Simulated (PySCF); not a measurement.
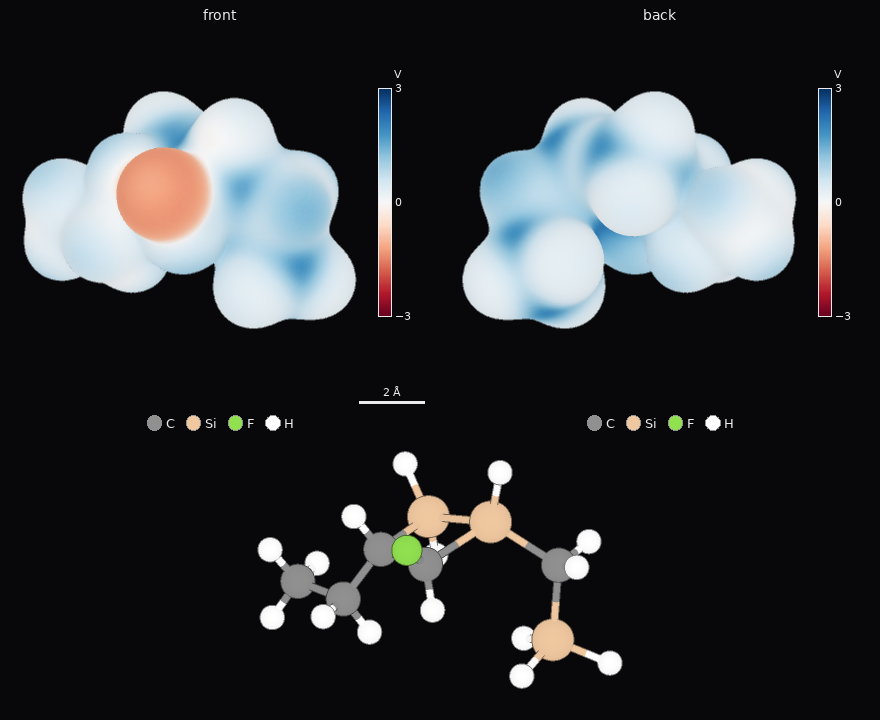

C5H15FSi3. The molecular electrostatic potential painted on the density surface at 0.004 e/bohr³, seen from the front and from behind; red is negative and blue positive. The bare structure is drawn below in the same view.

Geometry: GFN2-xTB.

The calculation used PySCF 2.14.0, PBE0/pcSseg-1, SCF density, gas phase, non-relativistic.

```yaml
atoms:
  - { symbol: C, position_ang: [-3.2630, -0.3383, -1.0136] }
  - { symbol: C, position_ang: [-1.9842, -0.9186, -0.4250] }
  - { symbol: C, position_ang: [-1.2428, 0.1011, 0.4301] }
  - { symbol: Si, position_ang: [-0.4990, 1.6476, -0.4586] }
  - { symbol: Si, position_ang: [1.2536, 1.0285, 0.9453] }
  - { symbol: C, position_ang: [2.9696, 0.5399, 0.2738] }
  - { symbol: Si, position_ang: [3.0065, -0.6857, -1.1804] }
  - { symbol: C, position_ang: [0.0183, -0.4663, 1.1113] }
  - { symbol: F, position_ang: [-0.2486, -0.8692, 2.4156] }
  - { symbol: H, position_ang: [-3.7631, -1.0688, -1.6460] }
  - { symbol: H, position_ang: [-3.0374, 0.5422, -1.6127] }
  - { symbol: H, position_ang: [-3.9478, -0.0444, -0.2209] }
  - { symbol: H, position_ang: [-2.2321, -1.7966, 0.1792] }
  - { symbol: H, position_ang: [-1.3283, -1.2499, -1.2356] }
  - { symbol: H, position_ang: [-1.9157, 0.4274, 1.2300] }
  - { symbol: H, position_ang: [-1.3254, 2.8498, -0.2902] }
  - { symbol: H, position_ang: [-0.3751, 1.4349, -1.9074] }
  - { symbol: H, position_ang: [1.4281, 1.6766, 2.2566] }
  - { symbol: H, position_ang: [3.4773, 1.4563, -0.0276] }
  - { symbol: H, position_ang: [3.5625, 0.1262, 1.0903] }
  - { symbol: H, position_ang: [4.3755, -0.7770, -1.6968] }
  - { symbol: H, position_ang: [2.5839, -2.0150, -0.7367] }
  - { symbol: H, position_ang: [2.1128, -0.2082, -2.2394] }
  - { symbol: H, position_ang: [0.3627, -1.3728, 0.6000] }
```

Which sites attract a positive test charge, and which a negative one?

A positive charge is drawn to the negative regions and a negative charge to the positive ones. The most negative region (about −1.3 V) lies over F9, the most positive (about +2.1 V) over Si4, Si5 and Si7.

What dipole moment does the calculation give?

Its dipole moment is 1.66 D.

Time and hardware: the PBE0/pcSseg-1 NMR shielding run behind this (24 atoms in its input) needed 2.4 min of wall time on one thread of Arm Neoverse N1, with a peak memory of 1.1 GiB. The host was shared with other jobs, which can slow a run.
